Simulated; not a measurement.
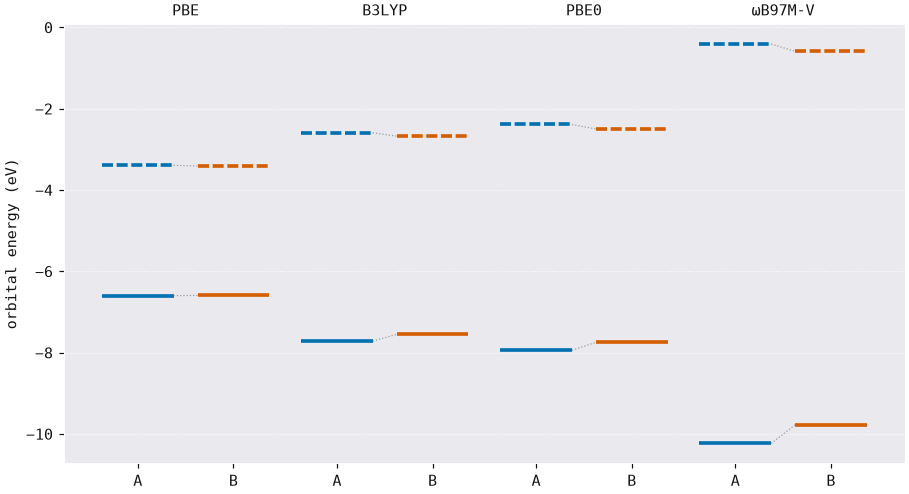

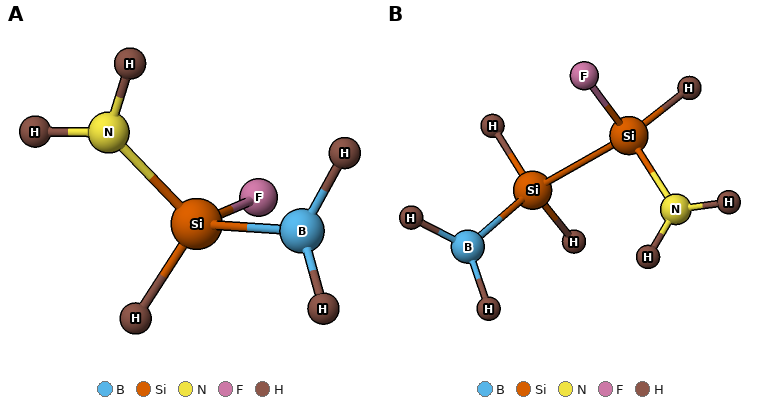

One change: A, BSiNH₅F (SMILES B[Si@@H](N)F), becomes B, BSi₂NH₇F (SMILES B[SiH2][Si@H](N)F). BH₂ on Si is replaced by BSiH₄ (bound through Si). HOMO (solid) and LUMO (dashed) computed in def2-TZVPP at PBE0-D4/def2-TZVP geometries, both minima by their frequencies, gas phase.

What does the change do to HOMO and LUMO?

Answer. PBE: the HOMO hardly moves, the LUMO falls by 0.02 eV, and the separation goes from 3.21 to 3.18 eV. B3LYP: the HOMO rises by 0.17 eV, the LUMO falls by 0.08 eV, and the separation goes from 5.12 to 4.87 eV. PBE0: the HOMO rises by 0.20 eV, the LUMO falls by 0.11 eV, and the separation goes from 5.56 to 5.25 eV. ωB97M-V: the HOMO rises by 0.46 eV, the LUMO falls by 0.18 eV, and the separation goes from 9.82 to 9.19 eV.

Do the functionals agree on the effect?

Answer. They agree on the direction for both levels; the HOMO shift lies between 0.01 and 0.46 eV and the LUMO shift between −0.18 and −0.02 eV, while the separations themselves differ by up to 6.6 eV between functionals.

Caveats: one conformer of each flexible molecule.
